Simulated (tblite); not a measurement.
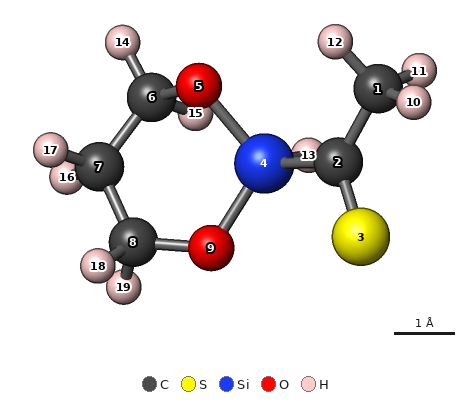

Figure 1. The structure as given in the input (ball-and-stick view, seen at a tilt; atoms are numbered from 1 in the order of the input).

**Run report: C₅H₁₀O₂SSi, geometry relaxation (part 1 of 4)**

The run: geometry relaxation of C₅H₁₀O₂SSi, SMILES CC(=S)[SiH]1OCCCO1. Method and program: GFN2-xTB geometry optimisation, gas phase (tblite 0.8.0).

It belongs to a series of runs on one base structure; here: H on Si replaced by C(S)CH3.

**Log**
```
step      E/eV     max force
  0    -786.63693   11.543
  1    -787.49349    5.470
  2    -787.83209    2.949
  3    -787.97254    2.084
  4    -788.03183    0.890
  5    -788.12051    0.603
  6    -788.15836    0.546
  7    -788.17468    0.337
  8    -788.19558    0.341
  9    -788.21352    0.536
 10    -788.23037    0.431
 11    -788.24222    0.225
 12    -788.25333    0.263
 13    -788.26528    0.441
 14    -788.27627    0.401
 15    -788.28502    0.203
 16    -788.29268    0.214
 17    -788.30068    0.381
 18    -788.30877    0.396
 19    -788.31646    0.250
 20    -788.32446    0.220
 21    -788.33390    0.308
 22    -788.34531    0.372
 23    -788.35872    0.310
 24    -788.37365    0.267
 25    -788.39005    0.370
 26    -788.40940    0.444
 27    -788.43254    0.455
 28    -788.45770    0.379
 29    -788.48098    0.314
 30    -788.49888    0.409
 31    -788.50868    0.366
 32    -788.49076    0.481
 33    -788.52510    0.230
 34    -788.53133    0.220
 35    -788.54928    0.213
 36    -788.55255    0.170
 37    -788.55788    0.152
 38    -788.56154    0.161
 39    -788.56688    0.153
 40    -788.57050    0.115
 41    -788.57375    0.124
 42    -788.57705    0.129
 43    -788.58088    0.139
 44    -788.58409    0.112
 45    -788.58642    0.099
 46    -788.58850    0.121
 47    -788.59079    0.133
 48    -788.59300    0.106
 49    -788.59458    0.079
 50    -788.59556    0.069
 51    -788.59631    0.060
 52    -788.59706    0.059
 53    -788.59768    0.053
 54    -788.59811    0.037
 55    -788.59842    0.038
 56    -788.59871    0.038
 57    -788.59904    0.034
 58    -788.59940    0.045
 59    -788.59978    0.045
 60    -788.60021    0.046
 61    -788.60070    0.052
 62    -788.60128    0.053
 63    -788.60192    0.055
 64    -788.60257    0.054
 65    -788.60314    0.057
 66    -788.60365    0.052
 67    -788.60420    0.057
 68    -788.60483    0.056
 69    -788.60546    0.059
 70    -788.60600    0.071
 71    -788.60646    0.064
 72    -788.60690    0.042
 73    -788.60732    0.039
 74    -788.60763    0.034
 75    -788.60781    0.029
 76    -788.60792    0.026
 77    -788.60803    0.028
 78    -788.60815    0.026
 79    -788.60825    0.018
 80    -788.60833    0.019
 81    -788.60840    0.021
 82    -788.60848    0.020
 83    -788.60855    0.018
 84    -788.60861    0.022
 85    -788.60868    0.023
 86    -788.60874    0.021
 87    -788.60882    0.023
 88    -788.60892    0.025
 89    -788.60906    0.026
 90    -788.60924    0.036
 91    -788.60948    0.042
 92    -788.60978    0.038
 93    -788.61009    0.038
 94    -788.61032    0.033
 95    -788.61049    0.035
 96    -788.61064    0.036
 97    -788.61081    0.036
 98    -788.61104    0.041
 99    -788.61136    0.064
100    -788.61168    0.073
101    -788.61203    0.055
102    -788.61236    0.032
103    -788.61261    0.030
104    -788.61277    0.029
105    -788.61295    0.067
106    -788.61316    0.049
107    -788.61373    0.036
108    -788.61392    0.039
109    -788.61421    0.051
110    -788.61442    0.032
111    -788.61467    0.036
112    -788.61489    0.038
113    -788.61510    0.033
114    -788.61530    0.037
115    -788.61548    0.044
116    -788.61561    0.049
117    -788.61583    0.029
118    -788.61609    0.025
119    -788.61627    0.026
120    -788.61645    0.025
121    -788.61670    0.035
122    -788.61697    0.045
123    -788.61733    0.051
124    -788.61769    0.043
125    -788.61815    0.054
126    -788.61880    0.059
127    -788.61572    0.370
128    -788.61986    0.071
129    -788.62048    0.056
130    -788.61952    0.417
131    -788.62244    0.062
132    -788.62330    0.058
133    -788.62064    0.509
134    -788.62522    0.068
135    -788.62624    0.080
136    -788.62431    0.454
137    -788.62924    0.074
138    -788.63064    0.070
139    -788.62850    0.366
140    -788.63347    0.061
141    -788.63450    0.074
142    -788.63473    0.264
143    -788.63682    0.088
144    -788.63761    0.077
145    -788.63920    0.190
146    -788.64024    0.059
147    -788.64070    0.062
148    -788.64127    0.074
149    -788.64179    0.102
150    -788.64238    0.103
151    -788.64284    0.083
152    -788.64323    0.057
153    -788.64366    0.085
154    -788.64407    0.053
155    -788.64466    0.044
156    -788.64543    0.054
157    -788.64624    0.071
158    -788.64803    0.109
159    -788.64711    0.295
160    -788.65126    0.118
161    -788.65311    0.109
162    -788.65086    0.441
163    -788.65701    0.103
164    -788.65863    0.112
165    -788.66086    0.286
166    -788.66346    0.134
167    -788.66670    0.094
168    -788.67149    0.145
169    -788.67324    0.079
170    -788.67483    0.096
171    -788.67604    0.099
172    -788.67716    0.099
173    -788.67758    0.133
174    -788.67863    0.058
175    -788.67903    0.052
176    -788.67946    0.068
177    -788.67981    0.065
178    -788.68004    0.057
179    -788.68024    0.035
180    -788.68041    0.026
181    -788.68055    0.025
182    -788.68066    0.025
183    -788.68076    0.026
184    -788.68084    0.026
185    -788.68092    0.022
186    -788.68101    0.021
187    -788.68111    0.017
188    -788.68121    0.020
189    -788.68132    0.020
190    -788.68145    0.027
191    -788.68159    0.025
192    -788.68172    0.026
193    -788.68185    0.022
194    -788.68197    0.023
195    -788.68214    0.025
196    -788.68233    0.031
197    -788.68256    0.032
198    -788.68280    0.035
199    -788.68303    0.035
200    -788.68319    0.052
201    -788.68344    0.035
202    -788.68370    0.025
203    -788.68396    0.033
204    -788.68418    0.037
205    -788.68434    0.041
206    -788.68449    0.020
207    -788.68457    0.014
208    -788.68462    0.019
209    -788.68465    0.012
210    -788.68467    0.012
211    -788.68469    0.010
```

**Trajectory as extended XYZ (Å, eV, eV/Å), 43 of the 212 frames kept, from step=0 to step=211**
```
19
Properties=species:S:1:pos:R:3:forces:R:3 step=0 energy=-786.63693
C     3.2325    0.7069   -0.1318    0.3400   0.4730  -0.6930
C     2.2498   -0.4007    0.0860   -1.9540   8.5990  -3.4620
S     2.7448   -1.5897    0.7689    3.5200  -9.6910   5.1910
Si    0.5038   -0.3486   -0.4340   -2.0330   0.7160   0.5680
O    -0.2241    1.1785   -0.1795    0.6120  -1.5750  -0.5900
C    -1.5217    0.9911   -0.7216    1.4440  -0.3480  -1.3880
C    -2.3046    0.1170    0.1698   -3.2310   2.1850   0.8980
C    -1.7430   -1.1599    0.6082   -1.1990  -2.7240   1.1610
O    -0.4574   -1.5073    0.3187    2.3200   1.4120  -1.2030
H     4.1827    0.4974    0.4110   -0.6450   0.0750  -0.4420
H     3.4300    0.6942   -1.2309   -0.0180   0.4840   0.7590
H     2.8429    1.6762    0.2058    0.0620  -0.2470  -0.4250
H     0.5085   -0.6021   -1.8719    0.0030  -0.1100  -0.2290
H    -1.9840    1.9410   -0.9979    0.0570   0.0010   0.4600
H    -1.3347    0.4265   -1.6648   -0.7190   0.5430   0.0800
H    -3.2840   -0.0770   -0.3286    0.4610   0.1620   0.1760
H    -2.5907    0.7049    1.0934    0.3800  -0.2550  -0.7660
H    -1.8647   -1.2588    1.7064    0.1280   0.0630  -0.1670
H    -2.3957   -1.9804    0.2007    0.4700   0.2370   0.0710
19
Properties=species:S:1:pos:R:3:forces:R:3 step=5 energy=-788.12051
C     3.2414    0.7226   -0.1423    0.0350  -0.0260   0.0730
C     2.2741   -0.3528    0.1499    0.1290  -0.4660   0.3600
S     2.7806   -1.7445    0.8366   -0.0210   0.1540  -0.0560
Si    0.5086   -0.3288   -0.4321    0.1190  -0.0370  -0.0750
O    -0.2091    1.1251   -0.2279   -0.0030   0.0130  -0.2810
C    -1.5059    0.9681   -0.7476   -0.1060  -0.0590  -0.0390
C    -2.3797    0.1483    0.1912   -0.0740  -0.0110  -0.0050
C    -1.7759   -1.2026    0.6299   -0.0080   0.0470  -0.0140
O    -0.4292   -1.4348    0.2857   -0.1340   0.0730   0.0330
H     4.1651    0.5051    0.3846    0.2080   0.1240  -0.0270
H     3.4401    0.7451   -1.2165   -0.0780   0.0940   0.0840
H     2.8476    1.6885    0.1679   -0.0270   0.0170  -0.1170
H     0.5115   -0.6107   -1.8805    0.1540  -0.0700  -0.0040
H    -1.9565    1.9433   -0.9544    0.1290   0.0480   0.2630
H    -1.4032    0.4473   -1.7017   -0.3800   0.0440  -0.1600
H    -3.3113   -0.0584   -0.3329   -0.1520   0.1430   0.1000
H    -2.5857    0.7340    1.0867   -0.0230   0.1170  -0.0740
H    -1.8499   -1.2749    1.7212    0.0470  -0.1240  -0.0650
H    -2.3722   -2.0106    0.1899    0.1840  -0.0830   0.0070
19
Properties=species:S:1:pos:R:3:forces:R:3 step=10 energy=-788.23037
C     3.2516    0.7087   -0.1120   -0.0410   0.0170  -0.0380
C     2.2982   -0.3919    0.2033   -0.0300   0.3860  -0.1890
S     2.8086   -1.7761    0.8662    0.1240  -0.1790   0.1590
Si    0.5330   -0.3413   -0.4448    0.1510  -0.0210  -0.0610
O    -0.2058    1.1099   -0.3261   -0.0010  -0.1070  -0.0870
C    -1.5327    0.9586   -0.7676   -0.0190   0.0930  -0.0170
C    -2.4008    0.1520    0.1935    0.0360   0.0300   0.0450
C    -1.7837   -1.1954    0.6237    0.0320  -0.0610  -0.0100
O    -0.4363   -1.4068    0.2861    0.1560  -0.0110   0.0160
H     4.2174    0.5513    0.3718   -0.1360   0.0340  -0.0010
H     3.4112    0.7575   -1.1907   -0.0260  -0.1840  -0.0370
H     2.8361    1.6823    0.1458   -0.0440  -0.0740   0.2050
H     0.5697   -0.6418   -1.8855    0.1320  -0.1390  -0.0340
H    -1.9295    1.9663   -0.8740   -0.1640   0.1010  -0.0450
H    -1.5295    0.4687   -1.7475   -0.0690   0.0980  -0.0180
H    -3.3604   -0.0172   -0.2985    0.0320  -0.0560   0.0480
H    -2.5894    0.7689    1.0701    0.0880  -0.0120   0.1390
H    -1.8420   -1.3083    1.7098   -0.0820   0.0740   0.0660
H    -2.3257   -2.0362    0.1841   -0.1410   0.0110  -0.1410
19
Properties=species:S:1:pos:R:3:forces:R:3 step=15 energy=-788.28502
C     3.2498    0.7134   -0.1048   -0.0650  -0.0240   0.0300
C     2.3152   -0.3906    0.2146   -0.1100  -0.1490   0.0820
S     2.8419   -1.7675    0.9021   -0.0320   0.0930   0.0210
Si    0.5607   -0.3632   -0.4772   -0.1820  -0.0130  -0.0030
O    -0.2052    1.0819   -0.4215   -0.0050   0.0600  -0.0490
C    -1.5632    0.9814   -0.7836    0.0170  -0.0500   0.0180
C    -2.3925    0.1624    0.2095    0.0620   0.0010   0.0060
C    -1.7718   -1.2007    0.6118   -0.0120   0.1020  -0.0290
O    -0.4099   -1.4014    0.3013   -0.1020   0.0260   0.0270
H     4.2208    0.5884    0.3709   -0.0220  -0.0800   0.0090
H     3.3809    0.7100   -1.1882    0.0150   0.1790   0.0220
H     2.8109    1.6622    0.1958   -0.0030   0.0700  -0.1180
H     0.6595   -0.7178   -1.9023    0.0290  -0.1340   0.0000
H    -1.9612    2.0024   -0.8372    0.0700  -0.1220  -0.0080
H    -1.6327    0.5203   -1.7766    0.0020   0.0780   0.0210
H    -3.3704   -0.0091   -0.2485    0.0730  -0.0160   0.0770
H    -2.5535    0.7742    1.0999    0.1440  -0.0890   0.0230
H    -1.8636   -1.3107    1.7008    0.0150  -0.0770  -0.1130
H    -2.3257   -2.0265    0.1409    0.1080   0.1450  -0.0150
19
Properties=species:S:1:pos:R:3:forces:R:3 step=20 energy=-788.32446
C     3.2194    0.7094   -0.0902    0.0050   0.0740  -0.0410
C     2.2903   -0.4022    0.2351    0.1020   0.0280  -0.0180
S     2.8583   -1.7468    0.9563   -0.1840   0.1180  -0.0210
Si    0.5536   -0.3869   -0.5131    0.1570  -0.0120  -0.0180
O    -0.2000    1.0667   -0.5283    0.0410  -0.0630  -0.0280
C    -1.5801    0.9900   -0.7979    0.0100   0.0410  -0.0380
C    -2.3648    0.1765    0.2291    0.0180  -0.0070   0.0370
C    -1.7625   -1.1869    0.5942    0.0320  -0.1590   0.0010
O    -0.4027   -1.3846    0.3217    0.0990  -0.0240   0.0130
H     4.1980    0.5877    0.3731   -0.0820  -0.0640   0.0580
H     3.3554    0.7340   -1.1722   -0.0380   0.0260  -0.0310
H     2.7862    1.6650    0.1976   -0.0420   0.0270   0.0140
H     0.7425   -0.8390   -1.9063   -0.1350  -0.0290   0.0840
H    -1.9681    2.0099   -0.8032    0.0540   0.1360   0.0310
H    -1.7260    0.5838   -1.8033    0.0340  -0.1460  -0.0090
H    -3.3620   -0.0013   -0.1746   -0.0420   0.1330   0.0570
H    -2.4629    0.7603    1.1431    0.0700   0.1350  -0.0110
H    -1.8827   -1.3441    1.6695   -0.0420  -0.0890   0.0560
H    -2.3017   -1.9822    0.0771   -0.0570  -0.1250  -0.1370
19
Properties=species:S:1:pos:R:3:forces:R:3 step=25 energy=-788.39005
C     3.1763    0.7406   -0.0891    0.0400  -0.0010   0.0090
C     2.2594   -0.3733    0.2240   -0.1380   0.1870  -0.0770
S     2.7829   -1.6726    1.0371    0.0500  -0.1530   0.1280
Si    0.5594   -0.4265   -0.5549   -0.1810  -0.0890   0.0040
O    -0.1769    1.0283   -0.6711   -0.0560  -0.0770   0.0450
C    -1.5804    1.0029   -0.8213    0.0610  -0.1340   0.0680
C    -2.2994    0.1941    0.2713    0.0020   0.0510  -0.0090
C    -1.7448   -1.2189    0.5589   -0.1020   0.1790  -0.0610
O    -0.3666   -1.3826    0.3639   -0.1280   0.0180   0.0440
H     4.1230    0.5473    0.4096    0.1310   0.3360  -0.0830
H     3.3118    0.8061   -1.1686    0.0940  -0.1160  -0.0250
H     2.7353    1.6950    0.1970    0.0660  -0.0370   0.1830
H     0.7621   -1.0327   -1.8750   -0.1410   0.0140  -0.1240
H    -1.9275    2.0470   -0.7654    0.1040  -0.2460  -0.1110
H    -1.8040    0.5963   -1.8170   -0.0670   0.0400   0.1240
H    -3.3444    0.0798   -0.0307    0.0720   0.1000   0.0870
H    -2.2744    0.7861    1.1897    0.1090  -0.0710  -0.0320
H    -1.9295   -1.4540    1.6186   -0.0740  -0.0730  -0.2330
H    -2.2722   -1.9537   -0.0694    0.1580   0.0730   0.0650
19
Properties=species:S:1:pos:R:3:forces:R:3 step=30 energy=-788.49888
C     3.1275    0.7873   -0.0808    0.0190  -0.0010   0.0600
C     2.2014   -0.3283    0.2151    0.2240  -0.3020   0.1620
S     2.6741   -1.5629    1.1726    0.0130   0.1560  -0.0880
Si    0.5369   -0.5318   -0.6240    0.2020  -0.0380   0.0530
O    -0.1687    0.9174   -0.8676   -0.0510  -0.1240   0.0050
C    -1.5717    0.9757   -0.8386   -0.1130   0.0230  -0.0230
C    -2.2091    0.2340    0.3388    0.0260  -0.0910   0.0610
C    -1.7499   -1.2206    0.4895    0.0430  -0.1260   0.0040
O    -0.3577   -1.3633    0.4390    0.0150   0.0280  -0.0320
H     4.0812    0.6413    0.4234    0.0440  -0.0050  -0.0520
H     3.2791    0.8542   -1.1604   -0.0490   0.0900   0.1160
H     2.6873    1.7201    0.2704   -0.0440   0.0560  -0.1510
H     0.7266   -1.2936   -1.8706   -0.1390   0.1160   0.0460
H    -1.8323    2.0306   -0.7491   -0.0270   0.1810  -0.0580
H    -1.9627    0.6159   -1.7949   -0.0010  -0.1790  -0.0200
H    -3.2940    0.2505    0.2191    0.0480   0.0160   0.0080
H    -1.9545    0.7936    1.2436    0.0580  -0.1860   0.0100
H    -2.0462   -1.6328    1.4593   -0.1420   0.1620   0.0640
H    -2.1771   -1.8780   -0.2771   -0.1260   0.2230  -0.1660
19
Properties=species:S:1:pos:R:3:forces:R:3 step=35 energy=-788.54928
C     3.1193    0.8068   -0.0700   -0.0040  -0.0730  -0.0140
C     2.2153   -0.3368    0.2167   -0.0460   0.1110  -0.0320
S     2.6591   -1.5326    1.2206    0.1930  -0.0620   0.0660
Si    0.5445   -0.5669   -0.6207   -0.0040   0.0160   0.0590
O    -0.1757    0.8693   -0.9026    0.1050   0.0230   0.0200
C    -1.5760    0.9631   -0.8398    0.0670  -0.0010  -0.0820
C    -2.1748    0.2372    0.3635    0.0010   0.1210   0.0030
C    -1.7535   -1.2271    0.4626   -0.0570   0.0790  -0.0250
O    -0.3603   -1.3715    0.4626   -0.0170  -0.0800  -0.0450
H     4.0837    0.6741    0.4212   -0.0580   0.0350   0.0010
H     3.2670    0.8889   -1.1472   -0.0350   0.0160   0.0130
H     2.6638    1.7416    0.2651   -0.0180  -0.1040  -0.0370
H     0.6579   -1.3372   -1.8687    0.0080   0.0600   0.0630
H    -1.8039    2.0345   -0.7804   -0.0590  -0.0900  -0.0230
H    -1.9885    0.5674   -1.7760   -0.0470  -0.0440   0.0400
H    -3.2601    0.3033    0.2971   -0.0240  -0.0170   0.0690
H    -1.8375    0.7461    1.2669    0.0130   0.0220   0.0400
H    -2.1142   -1.6510    1.4076   -0.0070  -0.0090  -0.0990
H    -2.1761   -1.8000   -0.3708   -0.0090  -0.0050  -0.0190
```

The GFN2-xTB geometry optimisation behind this (19 atoms in its input) took 6.5 s (wall time) on one thread of Intel Xeon at 2.5 GHz, with a peak memory of 0.18 GiB. The host was shared with other jobs.
